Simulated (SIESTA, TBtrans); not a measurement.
## Transport through 7 layers of MgO(001) between V(100) leads (relaxed at zero bias, lead layers held)

Which level of theory is enough for the transmission of 7 layers of MgO(001) between V(100) leads (relaxed at zero bias, lead layers held)? The current runs along the third cell vector; the first and last atoms are layers of the leads.

Program: SIESTA 5.4.2 and TBtrans 5.4.2. Level of theory: PBE, numerical atomic orbitals (DZP), PseudoDojo norm-conserving files converted to PSML; other levels are named step by step, in the first sound run; inputs show where later runs differ. Results are calculated unless marked as measured.

### Step 1. The starting structure

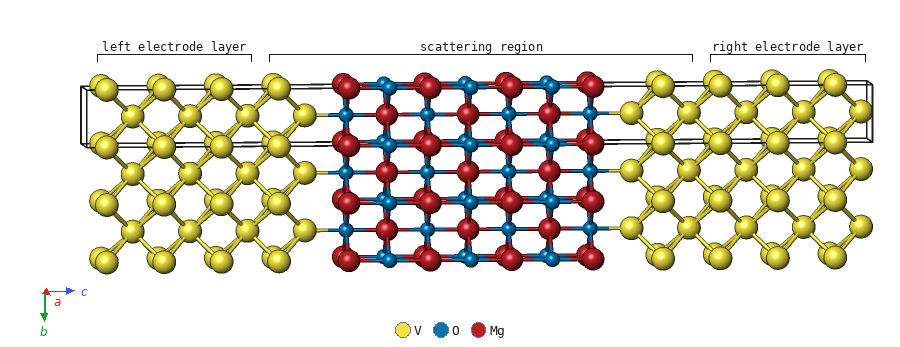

Start, viewed from the side, with the c axis across the page; vanadium yellow, oxygen blue, magnesium red. 1×3×1 cells are drawn. Some periodic images of atoms are drawn too.

The cell holds 31 atoms: 17 V, 7 O and 7 Mg. Its edges and angles: a = 2.990 Å, b = 2.990 Å, c = 40.940 Å, α = 90.0°, β = 90.0°, γ = 90.0°. Regions: left electrode layer, 6 atoms (6 V); scattering region, 19 atoms (5 V, 7 O and 7 Mg); right electrode layer, 6 atoms (6 V). The structure's axis is c.

### Step 2. Relaxation with the leads held

The cell was put together by a script, and a conductance hangs on how the channel binds, so the channel relaxes first, in a cell of fixed length. The input lists the atoms that are held; the electrode layers are among them, since they must match the electrode run.

The input, RELAX.fdf:

```
SystemLabel RELAX
NumberOfAtoms 31
NumberOfSpecies 3
%block ChemicalSpeciesLabel
  1 23 V
  2 8 O
  3 12 Mg
%endblock ChemicalSpeciesLabel
LatticeConstant 1.0 Ang
%block LatticeVectors
  2.990000 0.000000 0.000000
  0.000000 2.990000 0.000000
  0.000000 0.000000 40.940000
%endblock LatticeVectors
AtomicCoordinatesFormat Ang
%block AtomicCoordinatesAndAtomicSpecies
  0.000000 0.000000 0.747500 1
  1.495000 1.495000 2.242500 1
  0.000000 0.000000 3.737500 1
  1.495000 1.495000 5.232500 1
  0.000000 0.000000 6.727500 1
  1.495000 1.495000 8.222500 1
  0.000000 0.000000 9.717500 1
  1.495000 1.495000 11.212500 1
  1.495000 1.495000 13.362500 2
  0.000000 0.000000 13.362500 3
  0.000000 0.000000 15.482500 2
  1.495000 1.495000 15.482500 3
  1.495000 1.495000 17.602500 2
  0.000000 0.000000 17.602500 3
  0.000000 0.000000 19.722500 2
  1.495000 1.495000 19.722500 3
  1.495000 1.495000 21.842500 2
  0.000000 0.000000 21.842500 3
  0.000000 0.000000 23.962500 2
  1.495000 1.495000 23.962500 3
  1.495000 1.495000 26.082500 2
  0.000000 0.000000 26.082500 3
  1.495000 1.495000 28.232500 1
  0.000000 0.000000 29.727500 1
  1.495000 1.495000 31.222500 1
  0.000000 0.000000 32.717500 1
  1.495000 1.495000 34.212500 1
  0.000000 0.000000 35.707500 1
  1.495000 1.495000 37.202500 1
  0.000000 0.000000 38.697500 1
  1.495000 1.495000 40.192500 1
%endblock AtomicCoordinatesAndAtomicSpecies
XC.Functional GGA
XC.Authors PBE
PAO.BasisSize DZP
PAO.EnergyShift 0.01 Ry
PAO.SplitNorm 0.15
Mesh.Cutoff 200 Ry
ElectronicTemperature 1200 K
Spin non-polarized
MaxSCFIterations 100
SCF.MustConverge false
SCF.DM.Tolerance 0.001
SCF.H.Tolerance 0.01 eV
SCF.Mixer.Method Pulay
SCF.Mixer.Weight 0.1
SCF.Mixer.History 8
WriteMullikenPop 1
%block kgrid.MonkhorstPack
  4 0 0 0.0
  0 4 0 0.0
  0 0 1 0.0
%endblock kgrid.MonkhorstPack
Diag.ParallelOverK true
MD.TypeOfRun Broyden
MD.Steps 14
MD.MaxForceTol 0.1 eV/Ang
MD.MaxDispl 0.15 Ang
Geometry.Must.Converge false
WriteForces true
WriteMDXmol true
%block Geometry.Constraints
  atom [1 -- 6]
  atom [26 -- 31]
%endblock Geometry.Constraints
```

Launch:

```bash
OMP_NUM_THREADS=1 mpirun -n 4 siesta RELAX.fdf > relax.out
```

The log of the run:

```text
[set-up: chosen lines alone; mixer, timer, moment and ruler lines and repeats of a warning are left out throughout]
                           *  WELCOME TO SIESTA  *
reinit: Reading from file RELAX.fdf
reinit: System Label: RELAX
Semicore shell(s) with  8 electrons included in the valence for V
Semicore shell(s) with  8 electrons included in the valence for Mg
%block PAO.Basis                 # Define Basis set
# WARNING: This information might be incomplete!
V                     5                    # Species label, number of l-shells
 n=3   0   1                         # n, l, Nzeta
   2.705
   1.000
 n=4   0   2                         # n, l, Nzeta
   7.341      5.463
   1.000      1.000
 n=3   1   1                         # n, l, Nzeta
   3.021
   1.000
 n=4   1   1                         # n, l, Nzeta
   7.341
   1.000
 n=3   2   2                         # n, l, Nzeta
   4.839      3.154
   1.000      1.000
O                     2                    # Species label, number of l-shells
 n=2   0   2                         # n, l, Nzeta
   3.532      2.299
   1.000      1.000
 n=2   1   2 P   1                   # n, l, Nzeta, Polarization, NzetaPol
   4.300      2.782
   1.000      1.000
Mg                    4                    # Species label, number of l-shells
 n=2   0   1                         # n, l, Nzeta
   2.332
   1.000
 n=3   0   2                         # n, l, Nzeta
   7.124      5.248
   1.000      1.000
 n=2   1   1                         # n, l, Nzeta
   2.593
   1.000
 n=3   1   1                         # n, l, Nzeta
   7.124
   1.000
%endblock PAO.Basis
siesta: System type = bulk
initatomlists: Number of atoms, orbitals, and projectors:     31   477   453
redata: Spin configuration                          = none
redata: Mesh Cutoff                                 =   200.0000 Ry
redata: Max. number of SCF Iter                     =      100
Total number of electrons:   333.000000
siesta: k-grid: Number of k-points = 11
  [ 1 -- 6 ]
  [ 26 -- 31 ]
                        Begin Broyden opt. move =      0
Attempting to read DM from file... Failed...
InitMesh: MESH = 30 x 30 x 360 = 324000
InitMesh: Mesh cutoff (required, used) =   200.000   213.703 Ry
[...]
iscf     Eharris(eV)        E_KS(eV)     FreeEng(eV)     dDmax    Ef(eV) dHmax(eV)
   scf:    1   -47704.992605   -48366.240975   -48366.753304  1.300084 -5.078001120.825572
   scf:    2   220039.046410    38446.779497    38446.256572  8.673609 -3.219604**********
   scf:    3   -65218.356500   -47230.372500   -47231.414076  8.580968 -5.255709325.950609
   scf:    4   -47701.711939   -48493.433831   -48494.088417  1.080122 -5.123879 96.278133
   scf:    5   -48571.400379   -48554.797515   -48555.399097  0.132757 -5.201916 44.666253
   scf:    6   -48591.405274   -48586.064656   -48586.762754  0.131528 -5.276743 30.018598
   scf:    7   -48578.565744   -48590.294804   -48591.017748  0.053063 -5.288614 23.790544
   scf:    8   -47451.725874   -48234.912047   -48235.943757  0.583394 -5.540083173.965919
   scf:    9   -48380.544946   -48586.528826   -48587.329533  0.675235 -5.456341 38.613464
   scf:   10   -48600.998442   -48595.149625   -48596.006342  0.066646 -5.458756 29.455489
   scf:   11   -48458.458166   -48539.694292   -48540.447519  0.137980 -5.424463 73.366750
   scf:   12   -48560.165552   -48551.017576   -48551.791365  0.042971 -5.414326 66.421517
[... 267 or more further cycles, with the geometry moves between them ...]
   scf:   20   -48606.944896   -48606.967802   -48607.836887  0.004859 -5.341727  0.623831
   scf:   21   -48606.958429   -48606.968718   -48607.838225  0.003208 -5.339802  0.342023
   scf:   22   -48606.970427   -48606.972553   -48607.841876  0.002703 -5.339928  0.235025
   scf:   23   -48606.972481   -48606.973146   -48607.842541  0.001109 -5.339441  0.147943
   scf:   24   -48606.973173   -48606.973343   -48607.842759  0.000313 -5.339355  0.093012
   scf:   25   -48606.971260   -48606.972565   -48607.842184  0.000702 -5.338786  0.220116
   scf:   26   -48606.973072   -48606.973134   -48607.842672  0.000706 -5.338684  0.096810
   scf:   27   -48606.972797   -48606.973095   -48607.842743  0.000394 -5.338220  0.097467
   scf:   28   -48606.973287   -48606.973245   -48607.842859  0.000347 -5.338068  0.033801
   scf:   29   -48606.972624   -48606.973021   -48607.842777  0.000390 -5.337405  0.102603
   scf:   30   -48606.973109   -48606.973122   -48607.842867  0.000210 -5.337549  0.021124
   scf:   31   -48606.973201   -48606.973167   -48607.842874  0.000110 -5.337712  0.005716
SCF Convergence by DM+H criterion
max |DM_out - DM_in|         :     0.0001097604
max |H_out - H_in|      (eV) :     0.0057164472
SCF cycle converged after 31 iterations
[...]
siesta: E_KS(eV) =           -48606.9732
[...]
Max    0.096885    constrained
[...]
outcoor: Relaxed atomic coordinates (Ang):
[...]
siesta: Final energy (eV):
siesta:  Band Struct. =  -11341.428021
siesta:       Kinetic =   22719.434428
siesta:       Hartree =   16247.241151
siesta:         Edftu =       0.000000
siesta:       Eso     =       0.000000
siesta:    Ext. field =       0.000000
siesta:         Exch. =   -7159.488275
siesta:         Corr. =    -462.110315
siesta:     Bulk bias =       0.000000
siesta:   Exch.-corr. =   -7621.598591
siesta:  Ion-electron =  -58333.619035
siesta:       Ion-ion =  -21618.431120
siesta:       Ekinion =       0.000000
siesta: D3 dispersion =       0.000000
siesta:         Total =  -48606.973167
siesta:         Fermi =      -5.337712
siesta: Atomic forces (eV/Ang):
siesta:      1   -0.000000   -0.000000   -0.026926
siesta:      2    0.000000    0.000000    0.044847
siesta:      3   -0.000000   -0.000000   -0.061735
siesta:      4    0.000000    0.000000    0.080952
siesta:      5    0.000000    0.000000   -0.101428
siesta:      6   -0.000000    0.000000    0.307514
siesta:      7   -0.000000    0.000000   -0.036308
siesta:      8   -0.000000   -0.000000   -0.066837
siesta:      9    0.000000   -0.000000   -0.042028
siesta:     10    0.000000   -0.000001   -0.010832
siesta:     11   -0.000000   -0.000000   -0.076195
siesta:     12    0.000001    0.000001   -0.018118
siesta:     13    0.000000   -0.000000   -0.042725
siesta:     14   -0.000001    0.000000   -0.013819
siesta:     15    0.000000   -0.000000   -0.013450
siesta:     16   -0.000000    0.000000    0.015209
siesta:     17   -0.000000    0.000000    0.019440
siesta:     18    0.000000   -0.000000    0.035414
siesta:     19    0.000000   -0.000000    0.096885
siesta:     20   -0.000001    0.000000    0.094986
siesta:     21    0.000000   -0.000000    0.075567
siesta:     22   -0.000000   -0.000000   -0.052187
siesta:     23    0.000000    0.000000    0.032885
siesta:     24   -0.000000    0.000000   -0.004523
siesta:     25   -0.000000    0.000000    0.016334
siesta:     26   -0.000000   -0.000000   -0.050293
siesta:     27   -0.000000    0.000000   -0.127816
siesta:     28   -0.000000    0.000000    0.055196
siesta:     29    0.000000   -0.000000   -0.044770
siesta:     30   -0.000000    0.000000    0.023549
siesta:     31    0.000000    0.000000   -0.000265
siesta: ----------------------------------------
siesta:    Tot    0.000000   -0.000000    0.108523
[...]
WARNING: BASIS_ENTHALPY and BASIS_HARRIS_ENTHALPY files are deprecated. They will be removed in future releases.
[...]
Mulliken Atomic Populations:
Atom #   charge [q] valence [e]  Species
     1    -0.000375   13.000375  V
     2    -0.001552   13.001552  V
     3     0.000517   12.999483  V
     4     0.000669   12.999331  V
     5    -0.001340   13.001340  V
     6     0.008101   12.991899  V
     7    -0.020820   13.020820  V
     8     0.197131   12.802869  V
     9    -0.834813    6.834813  O
    10     0.668611    9.331389  Mg
    11    -0.906253    6.906253  O
    12     0.897535    9.102465  Mg
    13    -0.920745    6.920745  O
    14     0.914769    9.085231  Mg
    15    -0.925183    6.925183  O
    16     0.920828    9.079172  Mg
    17    -0.917150    6.917150  O
    18     0.913942    9.086058  Mg
    19    -0.904962    6.904962  O
    20     0.897617    9.102383  Mg
    21    -0.836746    6.836746  O
    22     0.663347    9.336653  Mg
    23     0.198629   12.801371  V
    24    -0.022247   13.022247  V
    25     0.009187   12.990813  V
    26     0.001260   12.998740  V
    27    -0.000064   13.000064  V
    28    -0.000663   13.000663  V
    29    -0.000857   13.000857  V
    30    -0.000772   13.000772  V
    31     0.002402   12.997598  V
--------------------
 Total    -0.000000
[...]
Job completed
Job completed
```

Wall time 11 min (4 MPI ranks of Arm Neoverse V1, shared host); peak memory 1.2 GiB.

The steps of the relaxation:

```csv
step,energy less that of the first step (eV)
1,0.0000
2,-0.1147
3,-0.2625
4,-0.2880
5,-0.3036
6,-0.3147
```

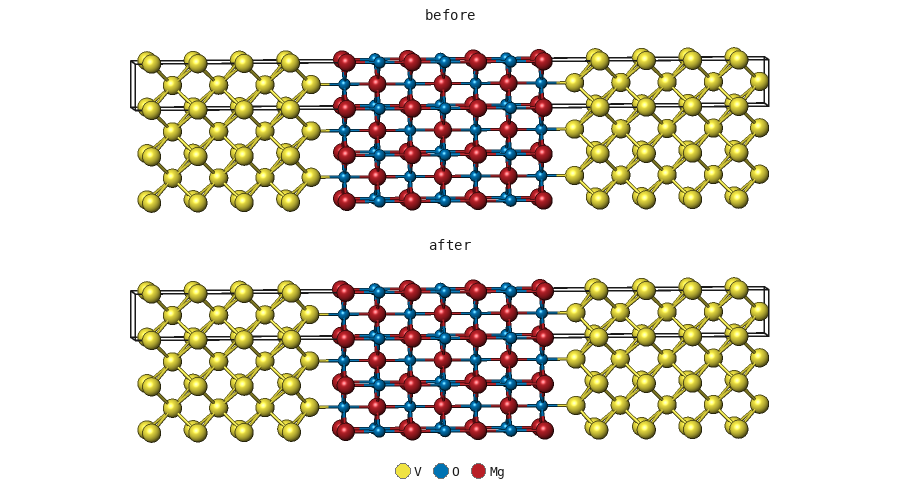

The structure before and after the relaxation, drawn at the same scale.

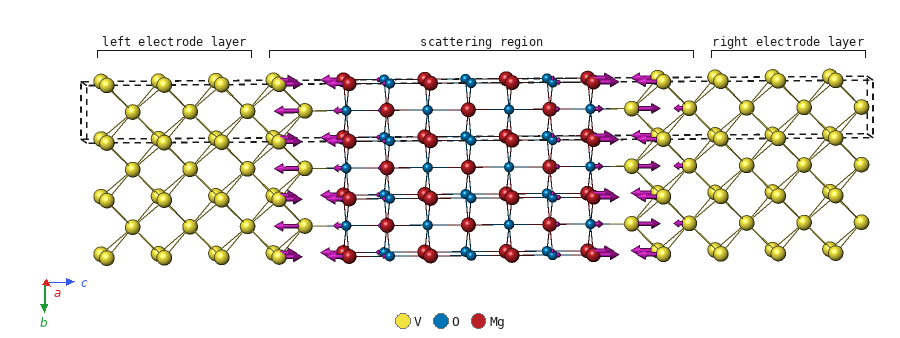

Displacements in the relaxation, exaggerated; the longest in the cell stands for 0.10 Å. 1×3×1 cells are drawn. Some periodic images of atoms are drawn too.

The atoms that moved most (Å):

| atom | dx | dy | dz | length |
| --- | --- | --- | --- | --- |
| V8 | 0.000 | 0.000 | -0.097 | 0.097 |
| V23 | 0.000 | 0.000 | 0.089 | 0.089 |
| V24 | 0.000 | 0.000 | -0.082 | 0.082 |
| Mg22 | 0.000 | 0.000 | 0.079 | 0.079 |
| V7 | 0.000 | 0.000 | 0.068 | 0.068 |
| Mg10 | 0.000 | 0.000 | -0.068 | 0.068 |
| V25 | 0.000 | 0.000 | -0.038 | 0.038 |
| O9 | 0.000 | 0.000 | -0.037 | 0.037 |

The relaxed structure:

```cif
data_structure
_symmetry_space_group_name_H-M 'P 1'
_symmetry_Int_Tables_number 1
_cell_length_a 2.9900
_cell_length_b 2.9900
_cell_length_c 40.9400
_cell_angle_alpha 90.000
_cell_angle_beta 90.000
_cell_angle_gamma 90.000
_cell_volume 366.01
loop_
_atom_site_label
_atom_site_type_symbol
_atom_site_fract_x
_atom_site_fract_y
_atom_site_fract_z
_atom_site_occupancy
V1 V 0.00000 0.00000 0.01826 1
V2 V 0.50000 0.50000 0.05478 1
V3 V 0.00000 0.00000 0.09129 1
V4 V 0.50000 0.50000 0.12781 1
V5 V 0.00000 0.00000 0.16433 1
V6 V 0.50000 0.50000 0.20084 1
V7 V 0.00000 0.00000 0.23901 1
V8 V 0.50000 0.50000 0.27150 1
O9 O 0.50000 0.50000 0.32548 1
Mg10 Mg 0.00000 0.00000 0.32474 1
O11 O 0.00000 0.00000 0.37778 1
Mg12 Mg 0.50000 0.50000 0.37786 1
O13 O 0.50000 0.50000 0.42995 1
Mg14 Mg 0.00000 0.00000 0.43013 1
O15 O 0.00000 0.00000 0.48171 1
Mg16 Mg 0.50000 0.50000 0.48164 1
O17 O 0.50000 0.50000 0.53353 1
Mg18 Mg 0.00000 0.00000 0.53350 1
O19 O 0.00000 0.00000 0.58575 1
Mg20 Mg 0.50000 0.50000 0.58577 1
O21 O 0.50000 0.50000 0.63798 1
Mg22 Mg 0.00000 0.00000 0.63902 1
V23 V 0.50000 0.50000 0.69178 1
V24 V 0.00000 0.00000 0.72413 1
V25 V 0.50000 0.50000 0.76172 1
V26 V 0.00000 0.00000 0.79916 1
V27 V 0.50000 0.50000 0.83567 1
V28 V 0.00000 0.00000 0.87219 1
V29 V 0.50000 0.50000 0.90871 1
V30 V 0.00000 0.00000 0.94522 1
V31 V 0.50000 0.50000 0.98174 1
```

Numbers from this step:

| Property | Result |
| --- | --- |
| free energy | -48607.8429 eV |
| Fermi energy | -5.338 eV |
| orbitals | 477 |
| largest force component on a free atom | 0.09688 eV/Å |
| geometry steps | 7 |

The path lists 6 of the run's 7 geometries; the energy of the last one is missing from the table. From the first geometry to the last the energy changes by -0.323 eV.

(Part 1 of 4 ends here.)

[Logs are printed without paths, hosts, clocks, repeated set-up lines and the standing remarks that a program may print on its own settings, such as how far it seeks lower states.]

[Hosts, paths, dates, database ids (printed as entryN), source tags and the programs' standing remarks are cut or masked in the printed files.]

[The hand estimate by Mott's formula is printed only where it lies within 25 % of the full integral.]
